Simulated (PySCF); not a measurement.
# tetrasilane (Si₄H₁₀): NMR shifts at several levels of theory, part 2 of 2

PySCF 2.14.0. Atoms count from 0. Earlier steps stand in the parts before.

**9. Shielding tensors: wB97X-D/pcSseg-1**

The job: settings as JSON, then the geometry in Å.

```
{"job": {"kind": "nmr", "xc": "wB97X-D", "basis": "pcSseg-1", "pop": false}, "charge": 0, "multiplicity": 1}
Si     1.991801     1.031695     0.844348
Si     1.285089    -0.918902    -0.250793
Si    -0.975781    -1.293533     0.251850
Si    -2.219729     0.591012    -0.383625
H      3.432653     1.318904     0.566569
H      1.803143     0.876078     2.319813
H      1.169433     2.190399     0.377696
H      1.437174    -0.741224    -1.730156
H      2.124704    -2.082199     0.178068
H     -1.119356    -1.506854     1.727496
H     -1.486929    -2.509635    -0.456552
H     -1.726651     1.789207     0.363332
H     -2.044895     0.837140    -1.848497
H     -3.674634     0.405529    -0.093139
```

Method: GIAO wB97X-D/pcSseg-1 NMR shielding, non-relativistic, gas phase.

The program printed:

```text
coarse grid: 12696 points
cycle   1  E = -1163.8683751270  dE = -4.710e-01  |g| = 1.866e-01  |ddm| = 3.153e+00
cycle   2  E = -1163.8809819720  dE = -1.261e-02  |g| = 7.771e-02  |ddm| = 3.242e-01
cycle   3  E = -1163.8826873135  dE = -1.705e-03  |g| = 2.091e-02  |ddm| = 1.333e-01
cycle   4  E = -1163.8828520032  dE = -1.647e-04  |g| = 2.766e-03  |ddm| = 4.812e-02
cycle   5  E = -1163.8828558981  dE = -3.895e-06  |g| = 7.360e-04  |ddm| = 8.479e-03
final grid: 101424 points
cycle   6  E = -1163.9147543722  dE = -2.569e-05  |g| = 3.147e-03  |ddm| = 1.748e-02
cycle   7  E = -1163.9147556012  dE = -1.229e-06  |g| = 1.314e-03  |ddm| = 5.013e-03
cycle   8  E = -1163.9147557996  dE = -1.984e-07  |g| = 1.666e-04  |ddm| = 1.169e-03
cycle   9  E = -1163.9147558177  dE = -1.806e-08  |g| = 4.326e-05  |ddm| = 7.181e-04
cycle  10  E = -1163.9147558187  dE = -1.015e-09  |g| = 9.216e-06  |ddm| = 1.247e-04
cycle  11  E = -1163.9147558188  dE = -9.413e-11  |g| = 2.479e-06  |ddm| = 5.453e-05
converged SCF energy = -1163.9147558188

GIAO shielding tensors (ppm)
atom      isotropic    diamagn.    paramagn.     s11        s22        s33       span
  0 Si     457.961     880.047    -422.085    453.027    457.727    463.130     10.102
  1 Si     468.456     881.408    -412.952    461.423    468.312    475.635     14.212
  2 Si     468.419     881.400    -412.981    461.379    468.413    475.465     14.087
  3 Si     457.963     880.072    -422.108    453.044    457.649    463.197     10.153
  4 H       27.698      28.373      -0.674     24.235     25.136     33.725      9.490
  5 H       27.876      29.270      -1.394     24.597     26.090     32.941      8.343
  6 H       27.796      29.911      -2.115     23.888     27.207     32.293      8.405
  7 H       27.982      30.076      -2.094     24.779     25.697     33.470      8.691
  8 H       27.812      29.319      -1.507     24.175     25.311     33.950      9.775
  9 H       27.982      29.993      -2.011     24.782     25.706     33.460      8.678
 10 H       27.811      29.352      -1.541     24.171     25.313     33.950      9.779
 11 H       27.794      29.886      -2.092     23.888     27.205     32.289      8.401
 12 H       27.877      29.386      -1.509     24.598     26.092     32.942      8.344
 13 H       27.700      28.375      -0.675     24.238     25.138     33.724      9.486
```

It took 15 s on 1 thread of Arm Neoverse V2, shared host; peak memory 0.84 GiB.

Key values: δ Si0 -105.0, Si1 -115.5, H4 3.59, H7 3.48 ppm (means over like atoms).

**10. Nuclear shieldings: LC-wPBE/pcSseg-1**

The job, as its differences from that of step 9:

```diff
@@ -1,2 +1,2 @@
-{"job": {"kind": "nmr", "xc": "wB97X-D", "basis": "pcSseg-1", "pop": false}, "charge": 0, "multiplicity": 1}
+{"job": {"kind": "nmr", "xc": "LC-wPBE", "basis": "pcSseg-1", "pop": false}, "charge": 0, "multiplicity": 1}
 Si     1.991801     1.031695     0.844348
```

With the program's defaults for keys left out, this is: GIAO LC-wPBE/pcSseg-1 NMR shielding, non-relativistic, gas phase.

The program printed:

```text
coarse grid: 12696 points
cycle   1  E = -1163.5000138660  dE = -4.971e-01  |g| = 2.453e-01  |ddm| = 3.161e+00
cycle   2  E = -1163.5246804080  dE = -2.467e-02  |g| = 9.667e-02  |ddm| = 3.965e-01
cycle   3  E = -1163.5271359445  dE = -2.456e-03  |g| = 2.773e-02  |ddm| = 1.555e-01
cycle   4  E = -1163.5274580113  dE = -3.221e-04  |g| = 3.866e-03  |ddm| = 6.679e-02
cycle   5  E = -1163.5274675549  dE = -9.544e-06  |g| = 9.289e-04  |ddm| = 1.331e-02
final grid: 101424 points
cycle   6  E = -1163.5662439967  dE = -2.961e-05  |g| = 5.568e-03  |ddm| = 2.689e-02
cycle   7  E = -1163.5662459646  dE = -1.968e-06  |g| = 2.383e-03  |ddm| = 4.045e-03
cycle   8  E = -1163.5662463178  dE = -3.533e-07  |g| = 1.595e-04  |ddm| = 1.625e-03
cycle   9  E = -1163.5662463444  dE = -2.651e-08  |g| = 4.398e-05  |ddm| = 8.668e-04
cycle  10  E = -1163.5662463458  dE = -1.486e-09  |g| = 1.147e-05  |ddm| = 2.026e-04
cycle  11  E = -1163.5662463459  dE = -8.049e-11  |g| = 1.624e-06  |ddm| = 4.656e-05
converged SCF energy = -1163.5662463459

GIAO shielding tensors (ppm)
atom      isotropic    diamagn.    paramagn.     s11        s22        s33       span
  0 Si     463.864     879.812    -415.948    459.731    464.240    467.621      7.890
  1 Si     476.331     881.103    -404.773    468.721    474.863    485.407     16.686
  2 Si     476.333     881.104    -404.771    468.698    475.020    485.282     16.585
  3 Si     463.879     879.838    -415.958    459.765    464.208    467.664      7.899
  4 H       27.719      28.301      -0.582     24.185     25.104     33.869      9.684
  5 H       27.894      29.147      -1.253     24.531     26.075     33.075      8.544
  6 H       27.820      29.736      -1.916     23.830     27.204     32.426      8.595
  7 H       28.020      29.989      -1.970     24.717     25.670     33.671      8.954
  8 H       27.850      29.298      -1.449     24.133     25.271     34.145     10.012
  9 H       28.020      29.924      -1.905     24.719     25.679     33.661      8.942
 10 H       27.851      29.331      -1.480     24.129     25.273     34.150     10.021
 11 H       27.819      29.714      -1.895     23.831     27.201     32.427      8.596
 12 H       27.894      29.250      -1.356     24.531     26.075     33.076      8.545
 13 H       27.721      28.305      -0.585     24.187     25.105     33.870      9.683
```

Run time: 19 s. Hardware: 1 thread of Arm Neoverse V2, shared host; peak memory 0.83 GiB.

Key values: δ Si0 -105.4, Si1 -117.8, H4 3.51, H7 3.39 ppm (means over like atoms).

**11. Nuclear shieldings: PBE0/6-31G**

The job, as its differences from that of step 10:

```diff
@@ -1,2 +1,2 @@
-{"job": {"kind": "nmr", "xc": "LC-wPBE", "basis": "pcSseg-1", "pop": false}, "charge": 0, "multiplicity": 1}
+{"job": {"kind": "nmr", "xc": "PBE0", "basis": "6-31G", "pop": true}, "charge": 0, "multiplicity": 1}
 Si     1.991801     1.031695     0.844348
```

Method: GIAO PBE0/6-31G NMR shielding, non-relativistic, gas phase.

The program printed:

```text
coarse grid: 12696 points
cycle   1  E = -1163.3543369795  dE = -3.064e-01  |g| = 9.094e-02  |ddm| = 3.048e+00
cycle   2  E = -1163.3568392628  dE = -2.502e-03  |g| = 4.167e-02  |ddm| = 2.312e-01
cycle   3  E = -1163.3575406763  dE = -7.014e-04  |g| = 1.322e-02  |ddm| = 9.831e-02
cycle   4  E = -1163.3576189822  dE = -7.831e-05  |g| = 1.472e-03  |ddm| = 2.787e-02
cycle   5  E = -1163.3576199576  dE = -9.754e-07  |g| = 3.411e-04  |ddm| = 3.467e-03
final grid: 101424 points
cycle   6  E = -1163.2938008672  dE = -2.383e-06  |g| = 4.647e-04  |ddm| = 8.370e-03
cycle   7  E = -1163.2938009109  dE = -4.370e-08  |g| = 2.961e-04  |ddm| = 1.404e-03
cycle   8  E = -1163.2938009488  dE = -3.790e-08  |g| = 3.164e-05  |ddm| = 5.885e-04
cycle   9  E = -1163.2938009493  dE = -4.834e-10  |g| = 6.589e-06  |ddm| = 8.625e-05
converged SCF energy = -1163.2938009493

GIAO shielding tensors (ppm)
atom      isotropic    diamagn.    paramagn.     s11        s22        s33       span
  0 Si     526.665     881.747    -355.082    520.852    527.995    531.146     10.294
  1 Si     533.100     881.885    -348.786    525.432    533.355    540.512     15.080
  2 Si     533.094     881.852    -348.759    525.441    533.444    540.396     14.955
  3 Si     526.713     881.777    -355.065    520.909    528.086    531.143     10.234
  4 H       29.368      29.038       0.330     25.700     26.373     36.030     10.330
  5 H       29.374      29.702      -0.328     25.732     27.447     34.944      9.212
  6 H       29.288      30.084      -0.796     24.818     28.768     34.278      9.460
  7 H       29.585      30.385      -0.800     25.924     27.037     35.793      9.869
  8 H       29.515      29.853      -0.338     25.480     26.667     36.399     10.919
  9 H       29.583      30.350      -0.767     25.919     27.043     35.786      9.867
 10 H       29.517      29.882      -0.365     25.478     26.670     36.403     10.924
 11 H       29.287      30.076      -0.789     24.818     28.765     34.279      9.461
 12 H       29.374      29.779      -0.405     25.731     27.446     34.947      9.216
 13 H       29.370      29.045       0.325     25.705     26.374     36.031     10.326
```

Wall time 5.3 s (1 thread of Arm Neoverse V2, shared host); peak memory 0.45 GiB.

Key values: δ Si0 -81.9, Si1 -88.4, H4 3.27, H7 3.06 ppm (means over like atoms).

**12. Nuclear shieldings: PBE0/STO-3G**

The job, as its differences from that of step 11:

```diff
@@ -1,2 +1,2 @@
-{"job": {"kind": "nmr", "xc": "PBE0", "basis": "6-31G", "pop": true}, "charge": 0, "multiplicity": 1}
+{"job": {"kind": "nmr", "xc": "PBE0", "basis": "STO-3G", "pop": true}, "charge": 0, "multiplicity": 1}
 Si     1.991801     1.031695     0.844348
```

Method: GIAO PBE0/STO-3G NMR shielding, non-relativistic, gas phase.

The program printed:

```text
coarse grid: 12696 points
cycle   1  E = -1150.1416058711  dE = -1.093e+00  |g| = 1.019e-01  |ddm| = 3.787e+00
cycle   2  E = -1150.1449743534  dE = -3.368e-03  |g| = 5.961e-02  |ddm| = 3.039e-01
cycle   3  E = -1150.1464139870  dE = -1.440e-03  |g| = 4.946e-03  |ddm| = 1.120e-01
cycle   4  E = -1150.1464249042  dE = -1.092e-05  |g| = 1.267e-03  |ddm| = 1.185e-02
cycle   5  E = -1150.1464256340  dE = -7.298e-07  |g| = 2.330e-04  |ddm| = 2.930e-03
final grid: 101424 points
cycle   6  E = -1150.0954260704  dE = -2.343e-06  |g| = 1.157e-03  |ddm| = 6.207e-03
cycle   7  E = -1150.0954264138  dE = -3.434e-07  |g| = 7.945e-04  |ddm| = 3.553e-03
cycle   8  E = -1150.0954266811  dE = -2.673e-07  |g| = 1.242e-05  |ddm| = 1.399e-03
cycle   9  E = -1150.0954266811  dE = -6.867e-11  |g| = 3.624e-06  |ddm| = 3.086e-05
converged SCF energy = -1150.0954266811

GIAO shielding tensors (ppm)
atom      isotropic    diamagn.    paramagn.     s11        s22        s33       span
  0 Si     599.376     871.536    -272.160    587.717    595.770    614.642     26.926
  1 Si     596.870     873.177    -276.307    586.958    593.866    609.786     22.827
  2 Si     596.879     873.094    -276.215    586.956    593.873    609.808     22.852
  3 Si     599.397     871.637    -272.240    587.723    595.825    614.642     26.920
  4 H       31.125      30.172       0.953     27.293     28.039     38.042     10.749
  5 H       31.153      32.371      -1.218     27.298     29.050     37.112      9.814
  6 H       31.126      34.241      -3.115     26.565     30.272     36.542      9.977
  7 H       31.274      33.359      -2.085     27.530     28.591     37.700     10.170
  8 H       31.243      31.098       0.144     27.156     28.322     38.250     11.093
  9 H       31.273      32.869      -1.596     27.523     28.599     37.697     10.174
 10 H       31.244      31.225       0.019     27.153     28.326     38.252     11.098
 11 H       31.126      34.142      -3.015     26.565     30.270     36.544      9.979
 12 H       31.156      32.807      -1.652     27.301     29.050     37.116      9.815
 13 H       31.126      30.154       0.972     27.296     28.040     38.043     10.747
```

Wall time 3 s (1 thread of Arm Neoverse V2, shared host); peak memory 0.44 GiB.

This run: δ Si1 -79.3, Si0 -81.8, H4 1.47, H7 1.35 ppm (means over like atoms).

**13. Comparing the runs: NMR shifts**

Shifts (ppm), means over like atoms, with basis size and wall time:

```tsv
run	H4	H7	Si0	Si1	functions	time
PBE0/pcSseg-1	3.62	3.55	-105.9	-115.1	146	11 s
mPW1PW91/pcSseg-1	3.60	3.52	-103.7	-113.0	146	11 s
WP04/pcSseg-1	3.10	3.01	-86.8	-90.1	146	12 s
B97-2/pcSseg-1	3.56	3.47	-101.4	-110.1	146	11 s
BHandHLYP/pcSseg-1	3.47	3.35	-100.2	-107.2	146	11 s
CAM-B3LYP/pcSseg-1	3.52	3.41	-106.7	-113.4	146	15 s
wB97X-D/pcSseg-1	3.59	3.48	-105.0	-115.5	146	15 s
LC-wPBE/pcSseg-1	3.51	3.39	-105.4	-117.8	146	19 s
PBE0/6-31G	3.27	3.06	-81.9	-88.4	72	5.3 s
PBE0/STO-3G	1.47	1.35	-81.8	-79.3	46	3 s
```

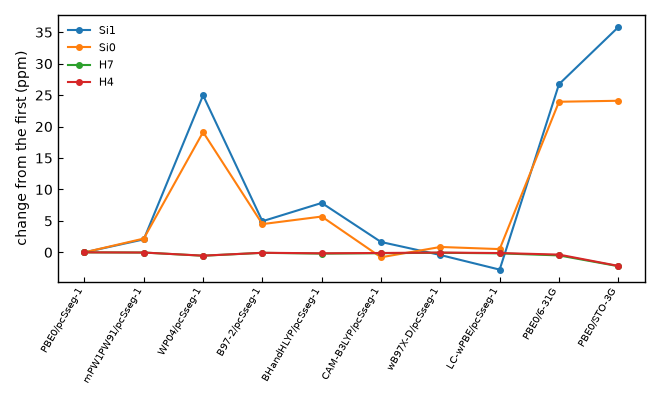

How the tabulated atoms move from run to run.

**14. What came out**

This closing draws on all 2 parts.

| quantity | value |
| --- | --- |
| point group | C2 |
| rotational constants (main isotopes) | 3.16, 1.23, 0.98 GHz |
| 1H shifts against TMS (PBE0/pcSseg-1, means over atoms taken as alike) | 3.62, 3.55 ppm |
| 29Si shifts against TMS (PBE0/pcSseg-1, means over atoms taken as alike) | -105.9, -115.1 ppm |
| range of the shift of Si1 (with its like atoms) (minimal bases aside) | -117.8 to -88.4 ppm |
| property runs in this session | 10, of which 0 failed and 1 gave unsound results |

In words: Single values in the summary come from the first sound run of each kind (PBE0/pcSseg-1), which need not be the best level. The start of the PBE0/def2-SVP relaxation was shaken at random by about 0.01 Å, so part of the energy gained, and of the first lengths quoted, undoes that. The optimisation took 6 steps and gained 0.213 eV; among the close pairs (by a distance rule), Si2–Si3 changed most, from 2.283 to 2.346 Å. At PBE0/pcSseg-1: The widest tensor belongs to Si1, Si2: span 14 ppm, with a paramagnetic part of -414 ppm. Leaving out the minimal-basis runs, which are unusable for shieldings: In ppm, Si1 (with its like atoms) moves most: its shift spreads over 29.5 ppm, from -117.8 (LC-wPBE/pcSseg-1) to -88.4 (PBE0/6-31G).
